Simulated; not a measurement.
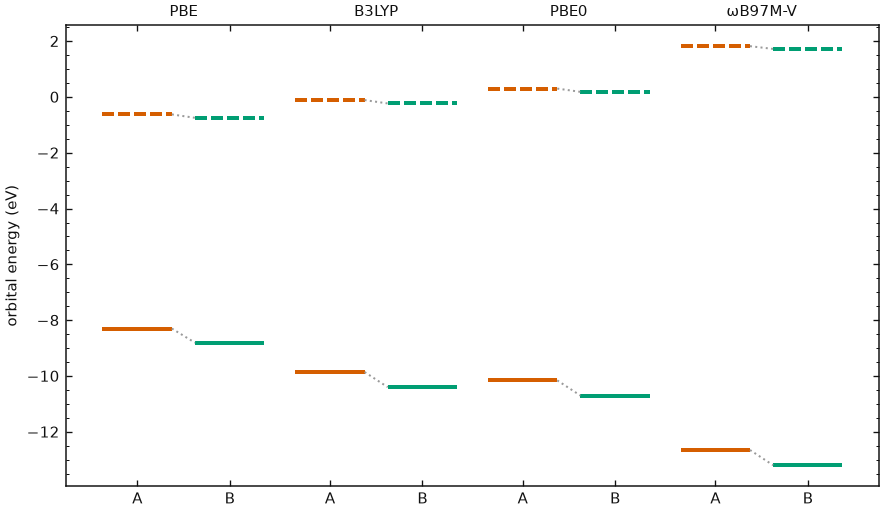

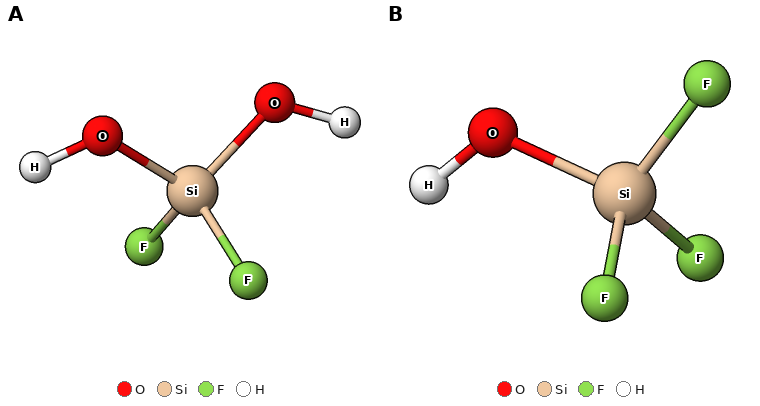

One change: A, SiH₂O₂F₂ (SMILES O[Si](O)(F)F), becomes B, SiHOF₃ (SMILES O[Si](F)(F)F). OH on Si is replaced by F. HOMO (solid) and LUMO (dashed) computed in def2-TZVPP at PBE0-D4/def2-TZVP geometries, both minima by their frequencies, gas phase. Empty levels above zero depend strongly on the basis.

What does the change do to HOMO and LUMO?

Answer. PBE: the HOMO falls by 0.51 eV, the LUMO falls by 0.12 eV, and the separation goes from 7.67 to 8.06 eV. B3LYP: the HOMO falls by 0.54 eV, the LUMO falls by 0.12 eV, and the separation goes from 9.75 to 10.17 eV. PBE0: the HOMO falls by 0.54 eV, the LUMO falls by 0.12 eV, and the separation goes from 10.46 to 10.88 eV. ωB97M-V: the HOMO falls by 0.55 eV, the LUMO falls by 0.10 eV, and the separation goes from 14.47 to 14.92 eV.

Do the functionals agree on the effect?

Answer. They agree on the direction for both levels; the HOMO shift lies between −0.55 and −0.51 eV and the LUMO shift between −0.12 and −0.10 eV, while the separations themselves differ by up to 6.9 eV between functionals.
